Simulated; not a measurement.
# Sn3Mo2: one candidate of a structure search, part 2 of 2

Where does this trial cell of Sn3Mo2 go when cell and atoms are let free?

DFT PBE, scalar-relativistic, plane waves, PAW. Earlier steps stand in the parts before.

## (4) Spin check on a coarse mesh

input.yaml

```yaml
crystal:
  lattice:
    - [4.6849715662, 0.0, 0.0]
    - [-2.3424857831, 4.0573043923, 0.0]
    - [0.0, 0.0, 8.940583041]
  atoms:
    - { symbol: Sn, position: [0.0, 0.0, 0.6843765781] }
    - { symbol: Sn, position: [0.0, 0.0, 0.3156234219] }
    - { symbol: Sn, position: [0.0, 0.0, 0.0] }
    - { symbol: Mo, position: [0.3333333333, 0.6666666667, 0.0], spin: 1.0 }
    - { symbol: Mo, position: [0.6666666667, 0.3333333333, 0.0], spin: 1.0 }
basis:
  ecutwfc: 420
kpoints:
  mp_grid: { grid: [6, 6, 2] }
hamiltonian:
  xc: pbe
scf:
  occupations: { method: gaussian, width: 0.1 }
  lower_state_search: "off"
output:
  forces: true
  stress: true
  eigenvalues: true
  populations: true
magnetization:
  spin_polarized: true
```

Command:

```sh
$ dft run input.yaml --threads 1 --pin off --max-ram 2560MiB --backend cpu --events-out ev --progress --plain --runs-dir out
```

Standard output, shortened:

```text
[...]
SCF converged after 17 iterations
Magnetization: 0.0000 μB (35.0000 up, 35.0000 down)
Absolute magnetization: 0.0000 μB (∫|ρ↑−ρ↓|, with the PAW one-centre terms)
Spin contamination: 0.0000 ħ² per cell (⟨S²⟩ above its minimum at these occupations)
Per-site moments (μB) at R_I (Å): [(1.6190899772223816e-6, 1.1640161829373805), (1.619089977279135e-6, 1.1640161829373803), (2.4902301640770753e-7, 1.115758707887583), (-1.3866145076063905e-6, 1.115758707887583), (-1.3866145075478003e-6, 1.115758707887583)]
Free energy (F): -27979.003338 eV
[...]
E sigma→0 (E₀):  -27978.995212 eV
Entropy (-TS):   -0.016251 eV (-3.250 meV/atom)
Fermi energy:    7.813614 eV
[...]
--- Forces (eV/Å), atoms counted from 1 ---
  atom   1  Sn     0.00000000     0.00000000     0.02414320
  atom   2  Sn    -0.00000000    -0.00000000    -0.02414320
  atom   3  Sn    -0.00000000     0.00000000     0.00000000
  atom   4  Mo     0.00000000     0.00000000     0.00000000
  atom   5  Mo     0.00000000    -0.00000000    -0.00000000
[...]
--- Stress (GPa, compression-positive) ---
       -0.026899       0.000000      -0.000000
        0.000000      -0.026899       0.000000
       -0.000000       0.000000      -0.150269
  P = ⅓ Tr σ = -0.0680 GPa (-0.680 kbar)
--- Band table (eV; the first three rows and the last of 28) ---
[...]
--- Löwdin populations: 5 sites ---
  site symbol       q [e]    m [muB]
     0     Sn     13.9485     0.0000
     1     Sn     13.9485     0.0000
     2     Sn     14.1320    -0.0000
     3     Mo     13.8781    -0.0000
     4     Mo     13.8781    -0.0000
  spilling = 0.003068 (of n_electrons = 70.000000)
```

Wall time 20 s (1 thread of Intel Xeon Platinum 8259CL at 2.50GHz (Skylake/Cascade Lake), shared host); peak memory 0.57 GiB.

By site:

| atom | Löwdin electrons |
| --- | --- |
| Sn1 | 13.95 |
| Sn2 | 13.95 |
| Sn3 | 14.13 |
| Mo4 | 13.88 |
| Mo5 | 13.88 |

The Löwdin counts miss 0.21 of the 70 electrons, which the atomic orbitals do not span, so they are no charges.

The same cell is solved with trial moments on Mo. The largest site moment that stays is 0.00 μB and the cell's total 0.00 μB. The workflow keeps spin only above 0.25 μB on a site, so the next run goes without spin.

## (5) Relaxation on the finer mesh

The end of the coarse run is made exact in the group found at a tolerance of 0.06 Å and reduced to its primitive cell.

input.yaml

```yaml
crystal:
  lattice:
    - [4.6849715662, 0.0, 0.0]
    - [-2.3424857831, 4.0573043923, 0.0]
    - [0.0, 0.0, 8.940583041]
  atoms:
    - { symbol: Sn, position: [0.0, 0.0, 0.6843765781] }
    - { symbol: Sn, position: [0.0, 0.0, 0.3156234219] }
    - { symbol: Sn, position: [0.0, 0.0, 0.0] }
    - { symbol: Mo, position: [0.3333333333, 0.6666666667, 0.0] }
    - { symbol: Mo, position: [0.6666666667, 0.3333333333, 0.0] }
basis:
  ecutwfc: 420
kpoints:
  mp_grid: { grid: [12, 12, 4] }
hamiltonian:
  xc: pbe
scf:
  occupations: { method: gaussian, width: 0.1 }
output:
  forces: true
  stress: true
  eigenvalues: true
  write_density: true
  write_potential: true
  elf: true
  volumetric_format: npy
relax:
  adjacent_minimum: "off"
  f_tol: 0.01
  max_steps: 80
  cell: { stress_tol: 0.05 }
```

Command:

```sh
$ dft run input.yaml --threads 1 --pin off --max-ram 2560MiB --backend cpu --events-out ev --progress --plain --runs-dir out
```

Standard output, shortened:

```text
Warning: RAYON_NUM_THREADS=1 ignored (pool sized by the plan → 1); use --threads N
[...]
[... 4 set-up lines as earlier in the session ...]
[...]
Crystal: 5 atoms, lattice volume = 169.946 Å³
Basis set: ecut = 420 eV, 3311 PW (Γ), exchange–correlation on 64×64×120 points (8 copies of the dense FFT grid, shifted against one another)
Bands: 42, of which v1, the nominal top of the filled ones, is band 35 counted from 1 (34 counted from 0)
[... 1 set-up line as earlier in the session ...]
Space group: P6/mmm (ITA 191), of the structure as read, at distance tolerance 5.5e-5 Å
k-points: 57 of 576
[...]
SCF iter   1: F=—  HF=-27979.013804 eV  |F-HF|=—  |Δ(HF+E_count)|=         —  Δρ=6.16e-3  dr2=7.30e-2  ethr=1.77e-3  ⟨swp⟩=6.4  Hψ=9014  notcnv=0
[...]
  P = ⅓ Tr σ = -0.0015 GPa (-0.015 kbar)
--- Band table (eV; the first three rows and the last of 57) ---
[...]
--- Relaxed structure (3 steps of the walk, 3 accepted, 1 SCFs on fresh bases) ---
  F+E_penalty+E_count = -27979.00986619 eV   max|allowed force component| = 5.065e-3 eV/Å   (the final SCF, on the basis selected at the relaxed cell)
  cell:  # Å, volume = 168.9038 Å³
    - [4.688177287992513, -8.687791221173199e-34, 4.3438956105865995e-34]
    - [-2.3440886439962565, 4.060080628846751, -5.109295225370905e-19]
    - [8.289689463273018e-34, -1.1258725948661241e-18, 8.873619636981521]
  atoms:
    - { symbol: Sn, position: [-3.857219916232806e-20, -7.714439832465604e-20, 0.6824845953755404] }
    - { symbol: Sn, position: [3.857219916232802e-20, 7.714439832465604e-20, 0.31751540462445965] }
    - { symbol: Sn, position: [-3.969884794862682e-36, -1.0680348221039086e-35, 2.897817305224548e-70] }
    - { symbol: Mo, position: [0.3333333333333333, 0.6666666666666667, -1.8055593228630336e-35] }
    - { symbol: Mo, position: [0.6666666666666667, 0.3333333333333333, -9.027796614315168e-36] }
```

Wall time 94 s (1 thread of Intel Xeon Platinum 8259CL at 2.50GHz (Skylake/Cascade Lake), shared host); peak memory 0.67 GiB.

Step by step:

```
step  E - E(step 1) (eV/cell)  largest force component (eV/Å)  pressure (GPa)  volume (Å³)
   1                   0.0000                          0.0256           -0.06       169.95
   2                  -0.0017                          0.0313           -0.15       169.68
   3                  -0.0025                          0.0049            0.00       168.90
   4                  -0.0023                          0.0051            0.00       168.90
```

Step 1 is the start. Step 4 repeats the geometry before it on a plane-wave basis chosen anew for that cell, so its energy need not be comparable with the rows above.

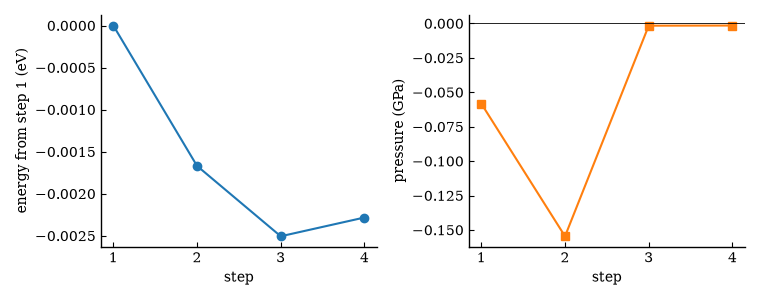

Energy and pressure along the relaxation.

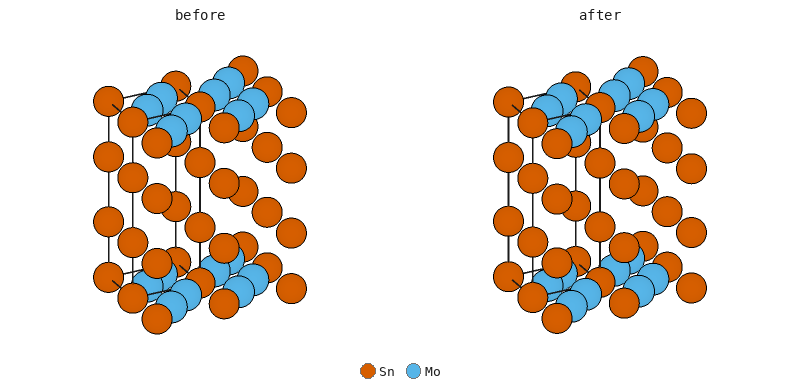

The structure before (left) and after (right) the relaxation, drawn at the same scale. The change is too small to see at this scale.

|  | before | after | change |
| --- | --- | --- | --- |
| a (Å) | 4.685 | 4.688 | +0.1 % |
| b (Å) | 4.685 | 4.688 | +0.1 % |
| c (Å) | 8.941 | 8.874 | -0.7 % |
| volume (Å³/atom) | 33.99 | 33.78 | -0.6 % |
| shortest distance (Å) | 2.705 | 2.707 | +0.1 % |
| space group (0.01 Å) | P6/mmm | P6/mmm | same |

Forces and stress were held to the start's 24 operations: a distortion of lower symmetry was not tested.

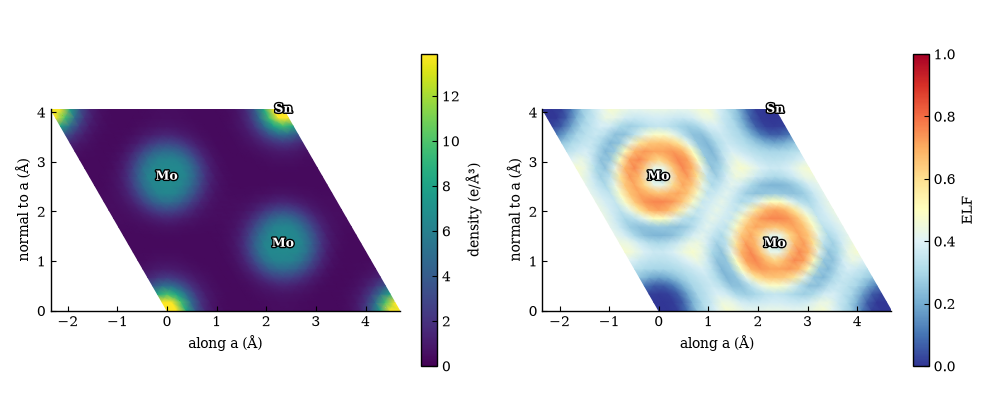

Density (left) and ELF (right) in a lattice plane of the grid's cell (edges 4.69 and 4.69 Å, at 0.000 of the third edge), which holds Sn and Mo. Only atoms in the plane are labelled; the density scale stops at 13.87 e/Å³. Both are smooth fields of the valence electrons: close to the nuclei they are not physical.

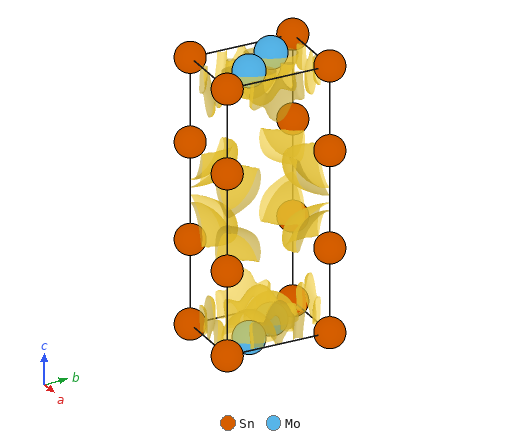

Surface of ELF = 0.43, drawn in one cell.

Outside the cores ELF peaks at 0.50 between the atoms, 1.7 Å from Mo; 0.49 beside Sn, off the lines to its neighbours, 1.5 Å from Sn.

## (6) Changed: occupations.method fermi_dirac, occupations.width 0.3

input.yaml

```yaml
crystal:
  lattice:
    - [4.688177288, 0.0, 0.0]
    - [-2.344088644, 4.0600806288, 0.0]
    - [0.0, 0.0, 8.873619637]
  atoms:
    - { symbol: Sn, position: [0.0, 0.0, 0.6824845954] }
    - { symbol: Sn, position: [0.0, 0.0, 0.3175154046] }
    - { symbol: Sn, position: [0.0, 0.0, 0.0] }
    - { symbol: Mo, position: [0.3333333333, 0.6666666667, 0.0] }
    - { symbol: Mo, position: [0.6666666667, 0.3333333333, 0.0] }
basis:
  ecutwfc: 420
kpoints:
  mp_grid: { grid: [12, 12, 4] }
hamiltonian:
  xc: pbe
scf:
  occupations: { method: fermi_dirac, width: 0.3 }
output:
  forces: true
  eigenvalues: true
  stress: true
```

Command:

```sh
$ dft run input.yaml --threads 1 --pin off --max-ram 2560MiB --backend cpu --events-out ev --progress --plain --runs-dir out
```

Standard output, shortened:

```text
Warning: RAYON_NUM_THREADS=1 ignored (pool sized by the plan → 1); use --threads N
band count auto-derived: 47 (N_el = 70.0; filled up to band 35; 42 by the electrons, moments and atoms)
[...]
[... 4 set-up lines as earlier in the session ...]
[...]
Crystal: 5 atoms, lattice volume = 168.904 Å³
Basis set: ecut = 420 eV, 3275 PW (Γ), exchange–correlation on 64×64×120 points (8 copies of the dense FFT grid, shifted against one another)
Bands: 47, of which v1, the nominal top of the filled ones, is band 35 counted from 1 (34 counted from 0)
[... 2 set-up lines as earlier in the session ...]
k-points: 57 of 576
[...]
SCF iter   1: F=—  HF=-27979.647752 eV  |F-HF|=—  |Δ(HF+E_count)|=         —  Δρ=4.97e-3  dr2=8.89e-2  ethr=1.77e-3  ⟨swp⟩=6.0  Hψ=10052  notcnv=0
[...]
SCF iter   7: F=-27979.644407 eV  HF=-27979.644407 eV  |F-HF|=3.62e-9  |Δ(HF+E_count)|=   1.68e-8  Δρ=2.37e-6  dr2=1.17e-8  ethr=1.43e-10  ⟨swp⟩=7.2  Hψ=9780  notcnv=0
[...]
SCF converged after 7 iterations
Free energy (F): -27979.644407 eV
[...]
E sigma→0 (E₀):  -27978.942928 eV
Entropy (-TS):   -1.402957 eV (-280.591 meV/atom)
Fermi energy:    7.779780 eV
[...]
--- Forces (eV/Å), atoms counted from 1 ---
  atom   1  Sn     0.00000000     0.00000000    -0.08553179
  atom   2  Sn     0.00000000     0.00000000     0.08553179
  atom   3  Sn    -0.00000000     0.00000000     0.00000000
  atom   4  Mo    -0.00000000    -0.00000000     0.00000000
  atom   5  Mo     0.00000000     0.00000000     0.00000000
[...]
--- Stress (GPa, compression-positive) ---
        0.796112       0.000000       0.000000
       -0.000000       0.796112       0.000000
        0.000000       0.000000       0.438896
  P = ⅓ Tr σ = 0.6770 GPa (6.770 kbar)
--- Band table (eV; the first three rows and the last of 57) ---
[...]
```

Wall time 22 s (1 thread of Intel Xeon Platinum 8259CL at 2.50GHz (Skylake/Cascade Lake), shared host); peak memory 0.65 GiB.

| run | ending | energy change | pressure (GPa) | gap (eV) | force (eV/Å) | cycles | time |
| --- | --- | --- | --- | --- | --- | --- | --- |
| step 5 | converged | 0 | 0.0 | 0.00 | 0.01 | - | 94 s |
| variant | converged | +11.7 meV/atom (σ→0) | 0.7 | 0.00 | 0.09 | 7 | 22 s |

Changing the smearing moves the energy by +11.7 meV/atom (σ→0 values), and the pressure goes from 0.0 to 0.7 GPa and the largest force goes from 0.01 to 0.09 eV/Å. The variant is not converged in its settings.

## (7) Outcome

What follows sums up all 2 parts. Changes of volume or cell count from the first structure of part 1.

| quantity | value |
| --- | --- |
| symmetry at the end (tolerance 0.05 Å) | space group P6/mmm (No. 191) |
| conventional cell | a = 4.688 Å, b = 4.688 Å, c = 8.874 Å, α = 90.00°, β = 90.00°, γ = 120.00° |
| volume | 33.78 Å³/atom |
| energy over the elements, grey Sn | +1.14 eV/atom |
| gap on the mesh | none (metal) |

What this shows: The space group P6/mmm (No. 191) is kept, and the volume per atom grows by 23.3 % from the first guess. The formation energy is positive, so the separate elements lie lower. No finished test with a distortion of lower symmetry is shown, so the end may be a saddle point. Other magnetic orders were not searched.
